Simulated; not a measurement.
# Nudged elastic band of C$_{2}$H$_{3}$NO$_{2}$

The run: nudged elastic band of C$_{2}$H$_{3}$NO$_{2}$. Method and program: RKS revPBE-D4/6-31G*.

It belongs to a series of runs on one base structure; here: band between the two ends. Figures and captions count atoms from 1; the log counts them from 0 in places.

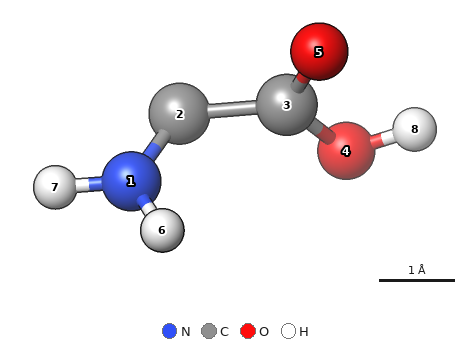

Fig. 1: The input geometry (ball-and-stick view, seen at a tilt; atoms are numbered from 1 in the order of the input). Bond lengths as drawn: C–C 1.47 Å, C–N 1.31 Å, C–O 1.23 to 1.37 Å, H–N 1.02 to 1.04 Å and H–O 0.99 Å.

**Input**
```yaml
crystal:
  periodic: [false, false, false]
  atoms:
    - { symbol: "N", position_ang: [-0.357244, 1.425587, -0.402945] }
    - { symbol: C, position_ang: [0.392657, 0.413177, -0.770143] }
    - { symbol: C, position_ang: [0.470445, -0.696783, 0.18758] }
    - { symbol: O, position_ang: [-0.324903, -1.766252, -0.148468] }
    - { symbol: O, position_ang: [1.286252, -0.717362, 1.113961] }
    - { symbol: H, position_ang: [-0.925202, 1.488299, 0.460441] }
    - { symbol: H, position_ang: [-0.389644, 2.272334, -0.978902] }
    - { symbol: H, position_ang: [-0.060261, -2.4762, 0.482776] }
basis:
  gaussian: { orbitals: "6-31G*" }
hamiltonian:
  xc: revpbe
  dispersion: d4
neb:
  order_check: false
  images: 7
  f_tol: 0.05
  max_iterations: 60
  final_atoms:
    - { symbol: "N", position_ang: [-0.27399373, 1.31821786, -0.40826884] }
    - { symbol: C, position_ang: [-0.34767242, 0.04439276, -0.71769737] }
    - { symbol: C, position_ang: [0.30436886, -0.7089324, 0.47510602] }
    - { symbol: O, position_ang: [0.26894465, -2.04944854, 0.27401318] }
    - { symbol: O, position_ang: [0.79628591, -0.20480071, 1.47968071] }
    - { symbol: H, position_ang: [0.15857344, 1.64136733, 0.48424059] }
    - { symbol: H, position_ang: [-0.63777746, 2.03774189, -1.0373237] }
    - { symbol: H, position_ang: [-0.17662925, -2.13573819, -0.60545059] }
  initial_path:
    images:
      - { positions_ang: [[-0.357244, 1.425587, -0.402945], [0.392657, 0.413177, -0.770143], [0.470445, -0.696783, 0.18758], [-0.324903, -1.766252, -0.148468], [1.286252, -0.717362, 1.113961], [-0.925202, 1.488299, 0.460441], [-0.389644, 2.272334, -0.978902], [-0.060261, -2.4762, 0.482776]] }
      - { positions_ang: [[-0.32972582, 1.36020752, -0.30081119], [0.4832425, 0.40183781, -0.64663312], [0.55078322, -0.76382805, 0.09257771], [-0.28474805, -1.75307922, -0.05781611], [1.34495115, -0.58769359, 1.01067262], [-0.98026272, 1.28211484, 0.37829508], [-0.40211542, 2.15650802, -0.93762696], [-0.29002486, -2.15326734, 0.40564197]] }
      - { positions_ang: [[-0.30220763, 1.29482803, -0.19867738], [0.57382799, 0.39049863, -0.52312324], [0.63112145, -0.83087309, -0.00242457], [-0.2445931, -1.73990643, 0.03283577], [1.40365029, -0.45802518, 0.90738424], [-1.03532343, 1.07593068, 0.29614917], [-0.41458684, 2.04068205, -0.89635193], [-0.51978872, -1.83033468, 0.32850794]] }
      - { positions_ang: [[-0.27468945, 1.22944855, -0.09654357], [0.66441349, 0.37915944, -0.39961336], [0.71145967, -0.89791814, -0.09742686], [-0.20443816, -1.72673365, 0.12348766], [1.46234944, -0.32835677, 0.80409585], [-1.09038415, 0.86974651, 0.21400325], [-0.42705826, 1.92485607, -0.85507689], [-0.74955258, -1.50740202, 0.25137391]] }
      - { positions_ang: [[-0.24717126, 1.16406907, 0.00559024], [0.75499899, 0.36782025, -0.27610347], [0.79179789, -0.96496319, -0.19242915], [-0.16428321, -1.71356086, 0.21413955], [1.52104858, -0.19868836, 0.70080747], [-1.14544487, 0.66356235, 0.13185734], [-0.43952969, 1.8090301, -0.81380185], [-0.97931644, -1.18446936, 0.17423988]] }
      - { positions_ang: [[-0.25387688, 1.20260627, -0.09787453], [0.47933113, 0.28696338, -0.38650195], [0.66994063, -0.90095549, -0.02554536], [-0.05597624, -1.79753278, 0.22910796], [1.33985792, -0.20021645, 0.89552578], [-0.81944029, 0.9080136, 0.21995315], [-0.48909163, 1.86620805, -0.86968232], [-0.77864464, -1.42228657, -0.02068274]] }
      - { positions_ang: [[-0.2605825, 1.24114346, -0.2013393], [0.20366328, 0.20610651, -0.49690042], [0.54808338, -0.83694779, 0.14133844], [0.05233072, -1.8815047, 0.24407636], [1.15866725, -0.20174453, 1.09024409], [-0.49343571, 1.15246484, 0.30804897], [-0.53865358, 1.92338599, -0.92556278], [-0.57797285, -1.66010378, -0.21560536]] }
      - { positions_ang: [[-0.26728811, 1.27968066, -0.30480407], [-0.07200457, 0.12524964, -0.6072989], [0.42622612, -0.7729401, 0.30822223], [0.16063769, -1.96547662, 0.25904477], [0.97747658, -0.20327262, 1.2849624], [-0.16743114, 1.39691609, 0.39614478], [-0.58821552, 1.98056394, -0.98144324], [-0.37730105, -1.89792099, -0.41052797]] }
      - { positions_ang: [[-0.27399373, 1.31821786, -0.40826884], [-0.34767242, 0.04439276, -0.71769737], [0.30436886, -0.7089324, 0.47510602], [0.26894465, -2.04944854, 0.27401318], [0.79628591, -0.20480071, 1.47968071], [0.15857344, 1.64136733, 0.48424059], [-0.63777746, 2.03774189, -1.0373237], [-0.17662925, -2.13573819, -0.60545059]] }
```

Launch command:
```bash
dft run input.yaml --threads 1 --pin off --max-ram 2048MiB --backend cpu --events-out ev --progress --plain --runs-dir out
```

**Log**
```
Engine: dft, x86_64-unknown-linux-gnu
Functional definition: revPBE
  parameter kappa = 1.245
  parameter beta = 0.06672455060314922
  exchange = pbe_x(kappa = kappa, mu = beta*pi^2/3)
  correlation = pbe_c(beta = beta)
908 factors; their error is unknown
mean field evaluation 1: about -7695.1533 eV, gradient 6.4e1 eV
mean field evaluation 2: about -7672.4645 eV, gradient 1.2e2 eV
mean field evaluation 4: about -7702.6871 eV, gradient 7.7e0 eV
mean field evaluation 8: about -7702.7979 eV, gradient 1.2e-1 eV
mean field evaluation 16: about -7702.7343 eV, gradient 3.1e-3 eV
mean field -7702.73431844 eV, -283.0702651017 hartree, gradient 3.9e-5 eV, S^2 0.000000; 0 other end points of the search recorded, 0 dependent functions left out
the calculation of the forces begins
reference -7702.73434322 eV, -283.0702660124 hartree; 19, 19 occupied and 62, 62 virtual orbitals, 908 factors
908 factors; their error is unknown
mean field evaluation 32: about -7702.6666 eV, gradient 6.5e-2 eV
mean field -7702.66662799 eV, -283.0677775238 hartree, gradient 1.8e-5 eV, S^2 0.000000; 0 other end points of the search recorded, 0 dependent functions left out
[... from here on the field's lines of each further geometry are left out, up to the last ...]
NEB iter   1: max|band force component| = 2.351e2 eV/Å  barrier→ = 45.4673 eV  barrier← = 45.4172 eV  Δτ_max = 0.1982 Å  (328 SCF iters)
NEB iter   2: max|band force component| = 5.204e1 eV/Å  barrier→ = 9.9465 eV  barrier← = 9.8963 eV  Δτ_max = 0.2000 Å  (311 SCF iters)
NEB iter   3: max|band force component| = 3.389e1 eV/Å  barrier→ = 6.0697 eV  barrier← = 6.0195 eV  Δτ_max = 0.1979 Å  (306 SCF iters)
NEB iter   4: max|band force component| = 1.447e1 eV/Å  barrier→ = 2.9788 eV  barrier← = 2.9286 eV  Δτ_max = 0.1965 Å  (268 SCF iters)
NEB iter   5: max|band force component| = 7.355e0 eV/Å  barrier→ = 2.5556 eV  barrier← = 2.5054 eV  Δτ_max = 0.2000 Å  (265 SCF iters)
NEB iter   6: max|band force component| = 4.003e0 eV/Å  barrier→ = 1.7975 eV  barrier← = 1.7473 eV  Δτ_max = 0.2000 Å  (240 SCF iters)
NEB iter   7: max|band force component| = 5.100e0 eV/Å  barrier→ = 1.2105 eV  barrier← = 1.1603 eV  Δτ_max = 0.0995 Å  (250 SCF iters)
NEB iter   8: max|band force component| = 1.307e0 eV/Å  barrier→ = 0.6207 eV  barrier← = 0.5706 eV  Δτ_max = 0.1938 Å  (232 SCF iters)
NEB iter   9: max|band force component| = 1.021e0 eV/Å  barrier→ = 0.5254 eV  barrier← = 0.4752 eV  Δτ_max = 0.2000 Å  (236 SCF iters)
NEB iter  10: max|band force component| = 6.113e-1 eV/Å  barrier→ = 0.5158 eV  barrier← = 0.4657 eV  Δτ_max = 0.1863 Å  (238 SCF iters)
NEB iter  11: max|band force component| = 5.448e-1 eV/Å  barrier→ = 0.4847 eV  barrier← = 0.4345 eV  Δτ_max = 0.0533 Å  (222 SCF iters)
NEB iter  12: max|band force component| = 4.071e-1 eV/Å  barrier→ = 0.4606 eV  barrier← = 0.4104 eV  CI = image 2  Δτ_max = 0.1975 Å  (226 SCF iters)
NEB iter  13: max|band force component| = 2.395e-1 eV/Å  barrier→ = 0.5100 eV  barrier← = 0.4598 eV  CI = image 2  Δτ_max = 0.0540 Å  (231 SCF iters)
NEB iter  14: max|band force component| = 2.003e-1 eV/Å  barrier→ = 0.5098 eV  barrier← = 0.4597 eV  CI = image 2  Δτ_max = 0.0282 Å  (230 SCF iters)
NEB iter  15: max|band force component| = 7.271e-2 eV/Å  barrier→ = 0.5076 eV  barrier← = 0.4574 eV  CI = image 2  Δτ_max = 0.0342 Å  (232 SCF iters)
NEB iter  16: max|band force component| = 5.712e-2 eV/Å  barrier→ = 0.5065 eV  barrier← = 0.4564 eV  CI = image 2  Δτ_max = 0.0186 Å  (229 SCF iters)
the calculation of the forces begins
reference -7702.65749236 eV, -283.0674417956 hartree; 19, 19 occupied and 62, 62 virtual orbitals, 908 factors
908 factors; their error is unknown
mean field evaluation 1216: about -7702.2329 eV, gradient 3.7e-4 eV
mean field -7702.23285497 eV, -283.0518366594 hartree, gradient 2.2e-5 eV, S^2 0.000000; 1 other end points of the search recorded, 0 dependent functions left out
the calculation of the forces begins
reference -7702.23287997 eV, -283.0518375779 hartree; 19, 19 occupied and 62, 62 virtual orbitals, 908 factors
NEB iter  17: max|band force component| = 3.759e-2 eV/Å  barrier→ = 0.5065 eV  barrier← = 0.4563 eV  CI = image 2  Δτ_max = 0.0000 Å  (602 SCF iters)
```

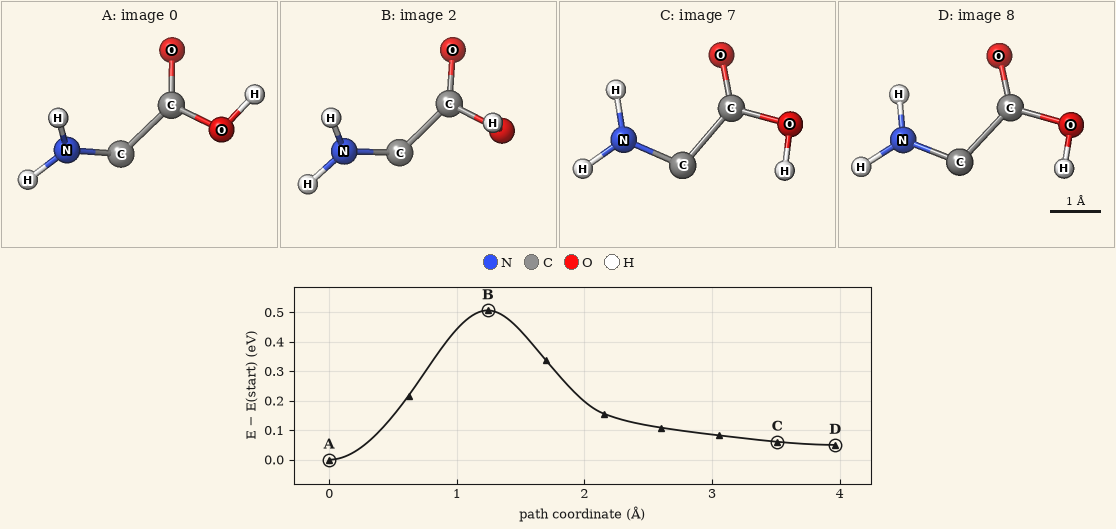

Fig. 2: Images of the last band (counted from 0; ball-and-stick, seen at an oblique angle) above the energy along the path; the line is a cubic interpolation that uses the forces. The highest image is number 2, 0.506 eV above the start and 0.456 eV above the end (the climbing image); the end lies 0.050 eV above the start. The path is 3.96 Å long. The band converged in 17 iterations.

```
Total energy: -7702.68279375 eV, -283.0683716042 hartree
Atom 0 at    -0.407422     1.317978    -0.356284 Å, force    -0.012011     0.006422     0.006402 eV/Å
Atom 1 at     0.432803     0.370305    -0.696801 Å, force     0.002017     0.005375    -0.008097 eV/Å
Atom 2 at     0.711453    -0.707421     0.229670 Å, force     0.011589    -0.020415    -0.002242 eV/Å
Atom 3 at     0.064077    -1.905737    -0.172540 Å, force     0.002205     0.003345     0.002028 eV/Å
Atom 4 at     1.578875    -0.687125     1.094943 Å, force     0.001805     0.010200     0.001667 eV/Å
Atom 5 at    -0.916468     1.391251     0.542034 Å, force    -0.002731    -0.001517     0.000197 eV/Å
Atom 6 at    -0.571640     2.110232    -0.985103 Å, force     0.007924    -0.001761    -0.000467 eV/Å
Atom 7 at    -0.799579    -1.946683     0.288382 Å, force    -0.010798    -0.001648     0.000512 eV/Å
Dipole moment:    -0.987882     0.623844     0.071969 e Å
this run last wrote the band of iteration 17 to [file]
```

**The last band as extended XYZ (Å, eV, eV/Å)**
```
8
Properties=species:S:1:pos:R:3:forces:R:3 image=0 energy=-7703.18923
N    -0.3572    1.4256   -0.4029   -0.0023  -0.0010   0.0031
C     0.3927    0.4132   -0.7701    0.0032   0.0030   0.0012
C     0.4704   -0.6968    0.1876    0.0098   0.0032   0.0060
O    -0.3249   -1.7663   -0.1485   -0.0047  -0.0019  -0.0007
O     1.2863   -0.7174    1.1140   -0.0075   0.0000  -0.0080
H    -0.9252    1.4883    0.4604    0.0010   0.0007  -0.0013
H    -0.3896    2.2723   -0.9789   -0.0004  -0.0013  -0.0015
H    -0.0603   -2.4762    0.4828    0.0008  -0.0028   0.0013
8
Properties=species:S:1:pos:R:3:forces:R:3 image=1 energy=-7702.97197
N    -0.3698    1.3524   -0.3723    0.0676   0.0313  -0.0204
C     0.4765    0.4288   -0.7651    0.0356   0.0695  -0.0575
C     0.6435   -0.6801    0.1747   -0.0756   0.0415  -0.0715
O    -0.1624   -1.7276   -0.2755   -0.2791   0.1951  -0.0958
O     1.4208   -0.7325    1.1238   -0.1942  -0.0608   0.0543
H    -0.8979    1.3674    0.5201    0.0229  -0.0235  -0.0410
H    -0.5552    2.1631   -0.9696    0.0435   0.0636   0.0083
H    -0.4633   -2.2287    0.5081    0.3793  -0.3168   0.2237
8
Properties=species:S:1:pos:R:3:forces:R:3 image=2 energy=-7702.68277
N    -0.4074    1.3180   -0.3563   -0.0120   0.0064   0.0064
C     0.4328    0.3703   -0.6968    0.0020   0.0054  -0.0081
C     0.7115   -0.7074    0.2297    0.0116  -0.0204  -0.0022
O     0.0641   -1.9057   -0.1725    0.0022   0.0033   0.0020
O     1.5789   -0.6871    1.0949    0.0018   0.0102   0.0017
H    -0.9165    1.3913    0.5420   -0.0027  -0.0015   0.0002
H    -0.5716    2.1102   -0.9851    0.0079  -0.0018  -0.0005
H    -0.7996   -1.9467    0.2884   -0.0108  -0.0016   0.0005
8
Properties=species:S:1:pos:R:3:forces:R:3 image=3 energy=-7702.85151
N    -0.4185    1.2953   -0.3429   -0.0321  -0.0180   0.0363
C     0.4009    0.3285   -0.6873   -0.0506  -0.0624  -0.0230
C     0.7051   -0.7259    0.2795   -0.0226  -0.0524   0.0458
O     0.1033   -1.9667    0.0873    0.0501  -0.0603   0.3513
O     1.6425   -0.6169    1.0661    0.1139   0.0837  -0.0847
H    -0.9220    1.3902    0.5569    0.0269   0.0064   0.0379
H    -0.5595    2.0912   -0.9740   -0.0029  -0.0283   0.0127
H    -0.8598   -1.8528   -0.0412   -0.0827   0.1312  -0.3764
8
Properties=species:S:1:pos:R:3:forces:R:3 image=4 energy=-7703.03282
N    -0.4035    1.2735   -0.3327    0.0040  -0.0008   0.0008
C     0.3242    0.2509   -0.7242   -0.0434  -0.0295  -0.0128
C     0.6754   -0.7244    0.3204   -0.0235  -0.0296   0.0160
O    -0.0112   -1.9219    0.3107   -0.0406   0.0361   0.0871
O     1.6415   -0.5656    1.0618    0.0041   0.0386  -0.0056
H    -0.7786    1.4355    0.6190    0.0672   0.0145   0.0390
H    -0.5992    2.0397   -0.9850   -0.0215  -0.0271  -0.0018
H    -0.7564   -1.8450   -0.3257    0.0538  -0.0021  -0.1227
8
Properties=species:S:1:pos:R:3:forces:R:3 image=5 energy=-7703.08069
N    -0.3909    1.2854   -0.3280    0.0075   0.0047  -0.0054
C     0.1925    0.1868   -0.7498   -0.0213  -0.0276  -0.0087
C     0.6002   -0.7142    0.3563   -0.0240   0.0379   0.0145
O    -0.0075   -1.9485    0.3176    0.0052  -0.0139   0.0087
O     1.4771   -0.4574    1.1756   -0.0139   0.0034   0.0004
H    -0.5659    1.5312    0.6631    0.0372   0.0190   0.0169
H    -0.6512    2.0191   -0.9941   -0.0086  -0.0038   0.0042
H    -0.5621   -1.9597   -0.4964    0.0179  -0.0197  -0.0307
8
Properties=species:S:1:pos:R:3:forces:R:3 image=6 energy=-7703.10686
N    -0.3551    1.2998   -0.3497   -0.0072  -0.0053   0.0015
C     0.0336    0.1202   -0.7774   -0.0052  -0.0025   0.0069
C     0.5042   -0.7096    0.3889   -0.0239   0.0075  -0.0001
O     0.0392   -1.9965    0.3215    0.0032  -0.0170  -0.0047
O     1.2650   -0.3400    1.2775   -0.0168   0.0111   0.0007
H    -0.3080    1.6055    0.6412    0.0394   0.0119  -0.0060
H    -0.6599    2.0190   -1.0115   -0.0077   0.0036   0.0063
H    -0.4270   -2.0555   -0.5462    0.0181  -0.0092  -0.0045
8
Properties=species:S:1:pos:R:3:forces:R:3 image=7 energy=-7703.12849
N    -0.3121    1.3123   -0.3772   -0.0080  -0.0033   0.0053
C    -0.1489    0.0721   -0.7771   -0.0087   0.0008  -0.0010
C     0.4032   -0.7090    0.4256   -0.0135  -0.0034   0.0030
O     0.1273   -2.0371    0.3132    0.0092  -0.0055  -0.0042
O     1.0338   -0.2467    1.3710   -0.0177   0.0074   0.0015
H    -0.0494    1.6319    0.5780    0.0323   0.0069  -0.0063
H    -0.6497    2.0329   -1.0200   -0.0041   0.0019   0.0032
H    -0.3120   -2.1136   -0.5692    0.0104  -0.0049  -0.0015
8
Properties=species:S:1:pos:R:3:forces:R:3 image=8 energy=-7703.13908
N    -0.2740    1.3182   -0.4083   -0.0035   0.0047  -0.0070
C    -0.3477    0.0444   -0.7177   -0.0002   0.0030   0.0018
C     0.3044   -0.7089    0.4751   -0.0018  -0.0027  -0.0026
O     0.2689   -2.0494    0.2740    0.0010   0.0015   0.0007
O     0.7963   -0.2048    1.4797    0.0018   0.0017   0.0051
H     0.1586    1.6414    0.4842    0.0011  -0.0025  -0.0003
H    -0.6378    2.0377   -1.0373    0.0019  -0.0025   0.0039
H    -0.1766   -2.1357   -0.6055   -0.0003  -0.0033  -0.0015
```

**Summary**

```json
{"quantity": "outcome", "value": "converged"}
{"quantity": "highest image above the start", "value": "0.506 eV"}
{"quantity": "highest image above the end", "value": "0.456 eV"}
{"quantity": "hardware", "value": "1 thread of Intel Xeon (Granite Rapids), 32 GiB of memory available, shared host"}
{"quantity": "wall time", "value": "2.5 min"}
{"quantity": "peak memory", "value": "0.16 GiB"}
```

Whether the highest image is a saddle point, and of what order, was not checked.
